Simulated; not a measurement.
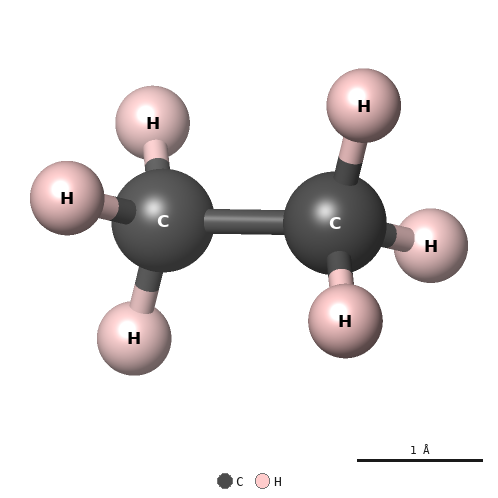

Ball-and-stick drawing of a structure. Every bond is drawn as one stick, whatever its order.

Identify the structure.

Formula C2H6. The point group is D3d. Coordination: 2 C tetrahedral.

More results for the same structure follow; atom numbers are the same in all pictures, views and colours differ. The computed structure is the end point of a PBE0-D4/def2-TZVP optimisation.

Electronic properties

Method: RKS PBE0-D4/def2-TZVP.

Predict the main results.

- harmonic zero-point energy: 196.1 kJ/mol
- dispersion correction: −5.8 kJ/mol

Thermal motion

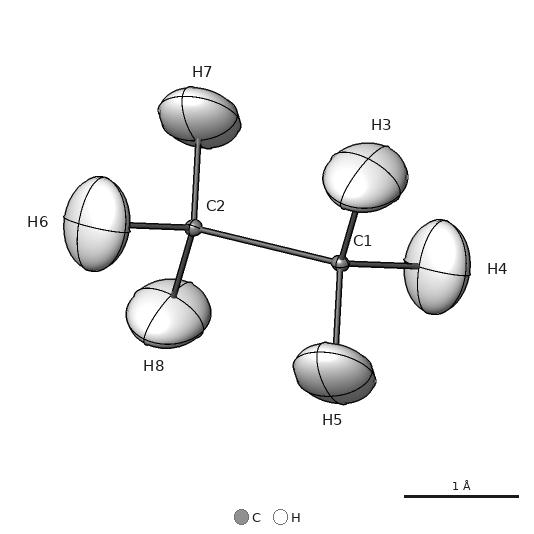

Displacement ellipsoids at the 50 % level, enlarged 2 times, from the internal vibrations of the free molecule (harmonic, no overall translation or rotation; no half-axis is drawn under 0.075 Å). Vibrations computed with RKS PBE0-D4/def2-TZVP. Temperature: 200 K.

> Which atom has the largest mean-square displacement?

H3, H4, H5, H6, H7, H8, with U_eq = 0.0123 Å².

> Does H7 move more along its bond or across it?

Across it: the root-mean-square amplitude is 0.073 Å along the bond and up to 0.135 Å across, since bending and torsion are softer than stretching.

Give the displacement parameters, one line for each set of equivalent atoms.

```csv
atom,U_eq (Å²),rms amplitudes (Å)
"C1, C2",0.00045,"0.018, 0.018, 0.027"
"H3, H4, H5, H6…",0.0123,"0.072, 0.115, 0.135"
```

Charges

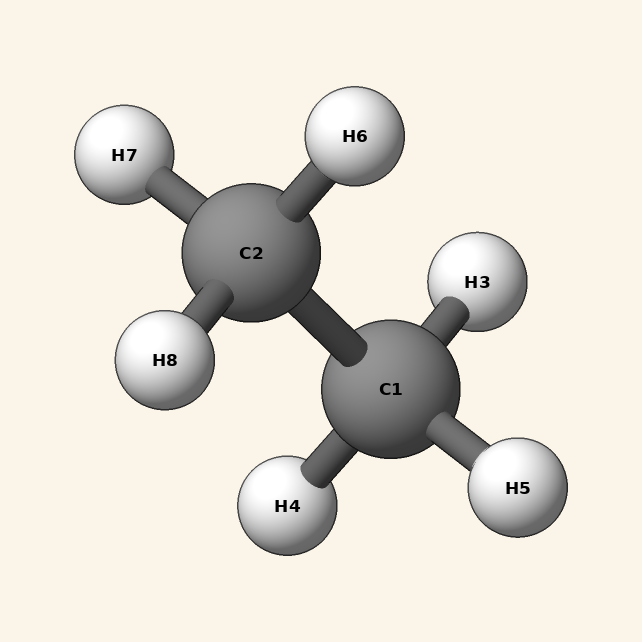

The questions are on Mulliken charges. Level of theory: RKS PBE0-D4/def2-TZVP.

Give the Mulliken charges atom by atom.

```tsv
atom	value (e)
C1	−0.35
C2	−0.35
H3	0.12
H4	0.12
H5	0.12
H6	0.12
H7	0.12
H8	0.12
```

Mulliken values depend strongly on the basis set and can even reverse the polarity of a bond.

Wall time of the runs with 8 atoms in the input: PBE0-D4/def2-TZVP relaxation, 2.2 s; PBE0-D4/def2-TZVP vibrational analysis, 19 s. They ran on 4 threads (processor not recorded). The times give a sense of scale, and aren't a controlled comparison. The program was a development build.
